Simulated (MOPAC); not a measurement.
**AlHSBrCl: saddle-point search (part 1 of 4)**

- system: AlHSBrCl
- method: PM3, closed shell (MOPAC 23.2.5)

The run did not end well. The geometry was optimised with PM3.

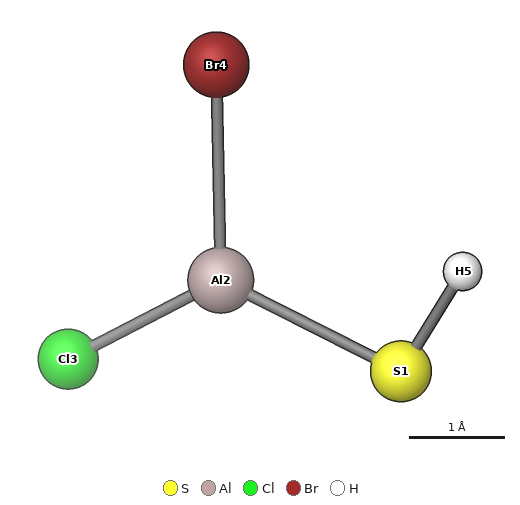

Figure 1. The structure as given in the input (ball-and-stick view, seen at an oblique angle; atoms are numbered from 1 in the order of the input). Sticks mark near contacts.

**Input file (mol.mop)**
```
XYZ BAR=0.05 SADDLE PM3 AUX(PRECISION=9) THREADS=1
AlBrClHS charge 0

S      0.057031     1.673710     0.354146
Al     0.308905    -0.472131     0.240188
Cl     1.467309    -1.568338     1.326252
Br    -0.975882    -1.509248    -1.377596
H     -0.817963     1.802720    -0.600916

S      1.219833     2.334732     1.825048
Al     0.720868     0.912349     0.982991
Cl     0.136773    -0.765770    -0.005216
Br    -1.056484    -3.139674    -1.818319
H     -0.474348    -2.010774    -0.939600
```

Hardware: 1 thread of Arm Neoverse N1, 16 GiB of memory available, shared host.

Command:
```bash
mopac mol.mop
```

**The program's output**
```
MOPAC v23.2.5
PM3 CALCULATION RESULTS

 *  PM3        - The PM3 Hamiltonian to be used
 *  XYZ        - CARTESIAN COORDINATE SYSTEM TO BE USED
 *  SADDLE     - TRANSITION STATE TO BE OPTIMIZED
 *  THREADS=1  - MULTI-THREADING NOT USED
 *  BAR=       - REDUCE BAR LENGTH BY A MAX. OF   0.05
 *  AUX        - OUTPUT AUXILIARY INFORMATION
XYZ BAR=0.05 SADDLE PM3 AUX(PRECISION=9) THREADS=1
 AlBrClHS charge 0

   ATOM   CHEMICAL          X               Y               Z
  NUMBER   SYMBOL      (ANGSTROMS)     (ANGSTROMS)     (ANGSTROMS)

     1       S          0.05703100  *   1.67371000  *   0.35414600  *
     2      Al          0.30890500  *  -0.47213100  *   0.24018800  *
     3      Cl          1.46730900  *  -1.56833800  *   1.32625200  *
     4      Br         -0.97588200  *  -1.50924800  *  -1.37759600  *
     5       H         -0.81796300  *   1.80272000  *  -0.60091600  *

          CARTESIAN COORDINATES

    NO.       ATOM           X           Y           Z

     1         S          0.0570      1.6737      0.3541
     2        Al          0.3089     -0.4721      0.2402
     3        Cl          1.4673     -1.5683      1.3263
     4        Br         -0.9759     -1.5092     -1.3776
     5         H         -0.8180      1.8027     -0.6009

           Empirical Formula: H S Al Cl Br  =     5 atoms

      MOLECULAR POINT GROUP   :   Cs

      RHF CALCULATION, NO. OF DOUBLY OCCUPIED LEVELS = 12

  CARTESIAN GEOMETRY OF FIRST SYSTEM

   1    S          1.21983       2.33473       1.82505
   2   Al          0.72087       0.91235       0.98299
   3   Cl          0.13677      -0.76577      -0.00522
   4   Br         -1.05648      -3.13967      -1.81832
   5    H         -0.47435      -2.01077      -0.93960

  CARTESIAN GEOMETRY OF SECOND SYSTEM

   1    S         -0.16264       1.16732       0.14638
   2   Al          0.49032      -0.88866       0.31268
   3   Cl          1.83056      -1.59205       1.50938
   4   Br         -0.56912      -2.35615      -1.12523
   5    H         -1.04247       1.00039      -0.79830

   "DISTANCE":     5.140565

  REACTION COORDINATE VECTOR

   1    S          1.38248       1.16741       1.67866
   2   Al          0.23055       1.80100       0.67031
   3   Cl         -1.69379       0.82628      -1.51459
   4   Br         -0.48736      -0.78353      -0.69309
   5    H          0.56813      -3.01117      -0.14130
 *+*+*+*+*+*+*+*+*+*+*+*+*+*+*+*+*+*+*+*+*+*+*+*+*+*+*+*+*+*+*+*+*+*+*+*+*+*+*+*+
            BAR SHORTENED BY       0.000 PERCENT
 GRADIENT CRITERION IN FLEPO =     1.000

          FOR POINT    1 SECOND STRUCTURE
 DISTANCE A - B      5.140565
 HEAT              -34.200211
 GRADIENT NORM       0.106643
 DIRECTION COSINE   -0.000000
 XYZ PM3 AUX(PRECISION=9) THREADS=1
 AlBrClHS charge 0

  S     1.21983300 +1   2.33473200 +1   1.82504800 +1
 Al     0.72086800 +1   0.91234900 +1   0.98299100 +1
 Cl     0.13677300 +1  -0.76577000 +1  -0.00521600 +1
 Br    -1.05648400 +1  -3.13967400 +1  -1.81831900 +1
  H    -0.47434800 +1  -2.01077400 +1  -0.93960000 +1

 TIME=     0.01
  REACTANTS AND PRODUCTS SWAPPED AROUND
 *+*+*+*+*+*+*+*+*+*+*+*+*+*+*+*+*+*+*+*+*+*+*+*+*+*+*+*+*+*+*+*+*+*+*+*+*+*+*+*+
            BAR SHORTENED BY       3.891 PERCENT
 GRADIENT CRITERION IN FLEPO =     1.000

          FOR POINT    2 FIRST  STRUCTURE
 DISTANCE A - B      4.940565
 HEAT              -72.144449
 GRADIENT NORM      23.457364
 DIRECTION COSINE   -0.438377
 XYZ PM3 AUX(PRECISION=9) THREADS=1
 AlBrClHS charge 0

  S    -0.14437051 +1   1.16563161 +1   0.17267523 +1
 Al     0.49637789 +1  -0.74977358 +1   0.35147067 +1
 Cl     1.77791935 +1  -1.60794607 +1   1.46194091 +1
 Br    -0.60273494 +1  -2.22914924 +1  -1.13456742 +1
  H    -0.99211552 +1   0.79938483 +1  -0.81142925 +1

 *+*+*+*+*+*+*+*+*+*+*+*+*+*+*+*+*+*+*+*+*+*+*+*+*+*+*+*+*+*+*+*+*+*+*+*+*+*+*+*+
            BAR SHORTENED BY       5.000 PERCENT
 GRADIENT CRITERION IN FLEPO =    10.000

          FOR POINT    3 FIRST  STRUCTURE
 DISTANCE A - B      4.693537
 HEAT              -62.370062
 GRADIENT NORM      58.222586
 DIRECTION COSINE    0.974037
 XYZ PM3 AUX(PRECISION=9) THREADS=1
 AlBrClHS charge 0

  S    -0.07065670 +1   1.24957372 +1   0.25775197 +1
 Al     0.48850669 +1  -0.65189820 +1   0.36218105 +1
 Cl     1.71008747 +1  -1.57912794 +1   1.40161897 +1
 Br    -0.59325418 +1  -2.22854100 +1  -1.13284661 +1
  H    -0.89738556 +1   0.63234923 +1  -0.72064981 +1

 *+*+*+*+*+*+*+*+*+*+*+*+*+*+*+*+*+*+*+*+*+*+*+*+*+*+*+*+*+*+*+*+*+*+*+*+*+*+*+*+
            BAR SHORTENED BY       2.196 PERCENT
 GRADIENT CRITERION IN FLEPO =    10.000

          FOR POINT    4 FIRST  STRUCTURE
 DISTANCE A - B      4.590484
 HEAT              -57.028399
 GRADIENT NORM      62.261214
 DIRECTION COSINE    0.986025
 XYZ PM3 AUX(PRECISION=9) THREADS=1
 AlBrClHS charge 0

  S    -0.03751696 +1   1.29136395 +1   0.29677008 +1
 Al     0.47889506 +1  -0.60576419 +1   0.35947650 +1
 Cl     1.68816659 +1  -1.57587470 +1   1.38155142 +1
 Br    -0.58011215 +1  -2.21062422 +1  -1.12026616 +1
  H    -0.81582104 +1   0.55487176 +1  -0.71008745 +1

 TIME=     0.04
  REACTANTS AND PRODUCTS SWAPPED AROUND
 *+*+*+*+*+*+*+*+*+*+*+*+*+*+*+*+*+*+*+*+*+*+*+*+*+*+*+*+*+*+*+*+*+*+*+*+*+*+*+*+
            BAR SHORTENED BY       0.000 PERCENT
 GRADIENT CRITERION IN FLEPO =    10.000

          FOR POINT    5 SECOND STRUCTURE
 DISTANCE A - B      4.590484
 HEAT              -34.200211
 GRADIENT NORM       0.106791
 DIRECTION COSINE   -0.485676
 XYZ PM3 AUX(PRECISION=9) THREADS=1
 AlBrClHS charge 0

  S     1.21983300 +1   2.33473200 +1   1.82504800 +1
 Al     0.72086800 +1   0.91234900 +1   0.98299100 +1
 Cl     0.13677300 +1  -0.76577000 +1  -0.00521600 +1
 Br    -1.05648400 +1  -3.13967400 +1  -1.81831900 +1
  H    -0.47434800 +1  -2.01077400 +1  -0.93960000 +1

 TIME=     0.00
  REACTANTS AND PRODUCTS SWAPPED AROUND
 *+*+*+*+*+*+*+*+*+*+*+*+*+*+*+*+*+*+*+*+*+*+*+*+*+*+*+*+*+*+*+*+*+*+*+*+*+*+*+*+
            BAR SHORTENED BY       5.000 PERCENT
 GRADIENT CRITERION IN FLEPO =    10.000

          FOR POINT    6 FIRST  STRUCTURE
 DISTANCE A - B      4.360960
 HEAT              -41.553134
 GRADIENT NORM      94.328795
 DIRECTION COSINE   -0.456497
 XYZ PM3 AUX(PRECISION=9) THREADS=1
 AlBrClHS charge 0

  S     0.03083447 +1   1.36525808 +1   0.36925284 +1
 Al     0.46524403 +1  -0.50414998 +1   0.36209002 +1
 Cl     1.61744093 +1  -1.55006674 +1   1.31651956 +1
 Br    -0.56547551 +1  -2.18870588 +1  -1.10682043 +1
  H    -0.70134353 +1   0.38323630 +1  -0.62536059 +1

 TIME=     0.01
  REACTANTS AND PRODUCTS SWAPPED AROUND
 *+*+*+*+*+*+*+*+*+*+*+*+*+*+*+*+*+*+*+*+*+*+*+*+*+*+*+*+*+*+*+*+*+*+*+*+*+*+*+*+
            BAR SHORTENED BY       5.000 PERCENT
 GRADIENT CRITERION IN FLEPO =    10.000

          FOR POINT    7 SECOND STRUCTURE
 DISTANCE A - B      4.142912
 HEAT              -33.502663
 GRADIENT NORM      13.395744
 DIRECTION COSINE    0.445369
 XYZ PM3 AUX(PRECISION=9) THREADS=1
 AlBrClHS charge 0

  S     1.15667721 +1   2.32617651 +1   1.75289874 +1
 Al     0.72287029 +1   0.85762314 +1   0.96915793 +1
 Cl     0.22575527 +1  -0.86938449 +1   0.07345536 +1
 Br    -1.02408079 +1  -3.08383389 +1  -1.77490250 +1
  H    -0.49955681 +1  -1.90337549 +1  -0.93597824 +1

 TIME=     0.01
  REACTANTS AND PRODUCTS SWAPPED AROUND
 *+*+*+*+*+*+*+*+*+*+*+*+*+*+*+*+*+*+*+*+*+*+*+*+*+*+*+*+*+*+*+*+*+*+*+*+*+*+*+*+
            BAR SHORTENED BY       5.000 PERCENT
 GRADIENT CRITERION IN FLEPO =    10.000

          FOR POINT    8 FIRST  STRUCTURE
 DISTANCE A - B      3.935766
 HEAT              -23.552723
 GRADIENT NORM     116.014682
 DIRECTION COSINE    0.517832
 XYZ PM3 AUX(PRECISION=9) THREADS=1
 AlBrClHS charge 0

  S    -0.03882269 +1   1.43538214 +1   0.35753325 +1
 Al     0.49558497 +1  -0.34100073 +1   0.42810906 +1
 Cl     1.35703287 +1  -1.86007539 +1   0.93833343 +1
 Br    -0.62082591 +1  -2.03433103 +1  -1.08626115 +1
  H    -0.72154824 +1   0.25128725 +1  -0.61980826 +1

 TIME=     0.02
  REACTANTS AND PRODUCTS SWAPPED AROUND
 *+*+*+*+*+*+*+*+*+*+*+*+*+*+*+*+*+*+*+*+*+*+*+*+*+*+*+*+*+*+*+*+*+*+*+*+*+*+*+*+
            BAR SHORTENED BY       5.000 PERCENT
 GRADIENT CRITERION IN FLEPO =    10.000

          FOR POINT    9 SECOND STRUCTURE
 DISTANCE A - B      3.738978
 HEAT              -32.021567
 GRADIENT NORM      17.198494
 DIRECTION COSINE    0.658844
 XYZ PM3 AUX(PRECISION=9) THREADS=1
 AlBrClHS charge 0

  S     1.10044340 +1   2.29191524 +1   1.68971454 +1
 Al     0.71949742 +1   0.79512887 +1   0.94114151 +1
 Cl     0.30333484 +1  -0.91788183 +1   0.13073992 +1
 Br    -1.00024636 +1  -3.02435974 +1  -1.73597493 +1
  H    -0.52861076 +1  -1.80711412 +1  -0.93419907 +1

 *+*+*+*+*+*+*+*+*+*+*+*+*+*+*+*+*+*+*+*+*+*+*+*+*+*+*+*+*+*+*+*+*+*+*+*+*+*+*+*+
            BAR SHORTENED BY       5.000 PERCENT
 GRADIENT CRITERION IN FLEPO =    10.000

          FOR POINT   10 SECOND STRUCTURE
 DISTANCE A - B      3.552029
 HEAT              -31.085820
 GRADIENT NORM      22.296096
 DIRECTION COSINE    0.312132
 XYZ PM3 AUX(PRECISION=9) THREADS=1
 AlBrClHS charge 0

  S     0.75386110 +1   2.38321274 +1   1.64440847 +1
 Al     0.73760026 +1   0.78439030 +1   0.95431333 +1
 Cl     0.37114782 +1  -1.02751940 +1   0.17632393 +1
 Br    -0.98940005 +1  -2.98638994 +1  -1.71381694 +1
  H    -0.55817124 +1  -1.75387715 +1  -0.94062196 +1

 *+*+*+*+*+*+*+*+*+*+*+*+*+*+*+*+*+*+*+*+*+*+*+*+*+*+*+*+*+*+*+*+*+*+*+*+*+*+*+*+
            BAR SHORTENED BY       5.000 PERCENT
 GRADIENT CRITERION IN FLEPO =    10.000

          FOR POINT   11 SECOND STRUCTURE
 DISTANCE A - B      3.374428
 HEAT              -29.993538
 GRADIENT NORM      14.355824
 DIRECTION COSINE    0.443860
 XYZ PM3 AUX(PRECISION=9) THREADS=1
 AlBrClHS charge 0

  S     0.72657922 +1   2.33536678 +1   1.57602118 +1
 Al     0.70932072 +1   0.73496718 +1   0.93633145 +1
 Cl     0.44083564 +1  -1.07785745 +1   0.22880643 +1
 Br    -0.97902723 +1  -2.93338871 +1  -1.68934147 +1
  H    -0.57417910 +1  -1.66431057 +1  -0.93332663 +1

 TIME=     0.03
  REACTANTS AND PRODUCTS SWAPPED AROUND
 *+*+*+*+*+*+*+*+*+*+*+*+*+*+*+*+*+*+*+*+*+*+*+*+*+*+*+*+*+*+*+*+*+*+*+*+*+*+*+*+
            BAR SHORTENED BY       0.000 PERCENT
 GRADIENT CRITERION IN FLEPO =    10.000

          FOR POINT   12 FIRST  STRUCTURE
 DISTANCE A - B      3.374428
 HEAT              -23.703415
 GRADIENT NORM     114.171794
 DIRECTION COSINE    0.702740
 XYZ PM3 AUX(PRECISION=9) THREADS=1
 AlBrClHS charge 0

  S    -0.04289648 +1   1.43868723 +1   0.36491676 +1
 Al     0.49735317 +1  -0.34308467 +1   0.42980963 +1
 Cl     1.35527647 +1  -1.86944775 +1   0.93593399 +1
 Br    -0.61824972 +1  -2.03725636 +1  -1.08900916 +1
  H    -0.70491523 +1   0.25349335 +1  -0.60371035 +1

 TIME=     0.01
  REACTANTS AND PRODUCTS SWAPPED AROUND
 *+*+*+*+*+*+*+*+*+*+*+*+*+*+*+*+*+*+*+*+*+*+*+*+*+*+*+*+*+*+*+*+*+*+*+*+*+*+*+*+
            BAR SHORTENED BY       5.000 PERCENT
 GRADIENT CRITERION IN FLEPO =    10.000

          FOR POINT   13 SECOND STRUCTURE
 DISTANCE A - B      3.205706
 HEAT              -28.977210
 GRADIENT NORM      14.201339
 DIRECTION COSINE    0.684307
 XYZ PM3 AUX(PRECISION=9) THREADS=1
 AlBrClHS charge 0

  S     0.67777618 +1   2.36104995 +1   1.48533750 +1
 Al     0.70172377 +1   0.71702844 +1   0.95952994 +1
 Cl     0.58680772 +1  -1.17274386 +1   0.22672567 +1
 Br    -0.97325358 +1  -2.86297966 +1  -1.65473890 +1
  H    -0.53673310 +1  -1.58445664 +1  -0.90655891 +1

 *+*+*+*+*+*+*+*+*+*+*+*+*+*+*+*+*+*+*+*+*+*+*+*+*+*+*+*+*+*+*+*+*+*+*+*+*+*+*+*+
            BAR SHORTENED BY       5.000 PERCENT
 GRADIENT CRITERION IN FLEPO =    10.000

          FOR POINT   14 SECOND STRUCTURE
 DISTANCE A - B      3.045421
 HEAT              -27.428223
 GRADIENT NORM      14.374501
 DIRECTION COSINE    0.722470
 XYZ PM3 AUX(PRECISION=9) THREADS=1
 AlBrClHS charge 0

  S     0.64576071 +1   2.31873997 +1   1.42999413 +1
 Al     0.70000972 +1   0.66260366 +1   0.93976970 +1
 Cl     0.64171864 +1  -1.20555841 +1   0.27462194 +1
 Br    -0.94876305 +1  -2.80233045 +1  -1.61471236 +1
  H    -0.53490254 +1  -1.50868720 +1  -0.89789653 +1

 *+*+*+*+*+*+*+*+*+*+*+*+*+*+*+*+*+*+*+*+*+*+*+*+*+*+*+*+*+*+*+*+*+*+*+*+*+*+*+*+
            BAR SHORTENED BY       5.000 PERCENT
 GRADIENT CRITERION IN FLEPO =    10.000
           THERE HAVE BEEN 3 ATTEMPTS TO REDUCE THE GRADIENT.
           DURING THESE ATTEMPTS THE ENERGY DROPPED BY LESS THAN 0.3 KCAL/MOLE
           FURTHER CALCULATION IS NOT JUSTIFIED AT THIS TIME.
           TO CONTINUE, START AGAIN WITH THE WORD "PRECISE"

          FOR POINT   15 SECOND STRUCTURE
 DISTANCE A - B      2.893150
 HEAT              -28.549704
 GRADIENT NORM      23.957740
 DIRECTION COSINE   -0.057178
 XYZ PM3 AUX(PRECISION=9) THREADS=1
 AlBrClHS charge 0

  S     0.50946804 +1   2.25887528 +1   0.96240980 +1
 Al     1.11363233 +1   0.65241931 +1   0.99189213 +1
 Cl     1.50582889 +1  -1.38173843 +1   0.70675274 +1
 Br    -0.78265589 +1  -2.23468975 +1  -1.39151532 +1
  H     0.42879129 +1  -1.64088818 +1  -0.53893087 +1

 TIME=     0.05
  REACTANTS AND PRODUCTS SWAPPED AROUND
 *+*+*+*+*+*+*+*+*+*+*+*+*+*+*+*+*+*+*+*+*+*+*+*+*+*+*+*+*+*+*+*+*+*+*+*+*+*+*+*+
            BAR SHORTENED BY       0.000 PERCENT
 GRADIENT CRITERION IN FLEPO =    10.000

          FOR POINT   16 FIRST  STRUCTURE
 DISTANCE A - B      2.893150
 HEAT              -43.557463
 GRADIENT NORM      51.531067
 DIRECTION COSINE    0.230073
 XYZ PM3 AUX(PRECISION=9) THREADS=1
 AlBrClHS charge 0

  S     0.04042959 +1   1.27338715 +1   0.29449211 +1
 Al     0.92056046 +1  -0.46995324 +1   0.55014587 +1
 Cl     1.94470404 +1  -1.91553415 +1   1.18388383 +1
 Br    -0.28272049 +1  -1.90879326 +1  -1.01588753 +1
  H    -0.46193215 +1   0.15894008 +1  -0.61421532 +1

 *+*+*+*+*+*+*+*+*+*+*+*+*+*+*+*+*+*+*+*+*+*+*+*+*+*+*+*+*+*+*+*+*+*+*+*+*+*+*+*+
            BAR SHORTENED BY       4.024 PERCENT
 GRADIENT CRITERION IN FLEPO =    10.000

          FOR POINT   17 FIRST  STRUCTURE
 DISTANCE A - B      2.776715
 HEAT              -41.225692
 GRADIENT NORM      45.255963
 DIRECTION COSINE    0.946505
 XYZ PM3 AUX(PRECISION=9) THREADS=1
 AlBrClHS charge 0
```

Run time: the MOPAC run behind this (5 atoms in its input) lasted 0.6 s of wall time on one thread of Arm Neoverse N1. The machine was shared with other jobs.
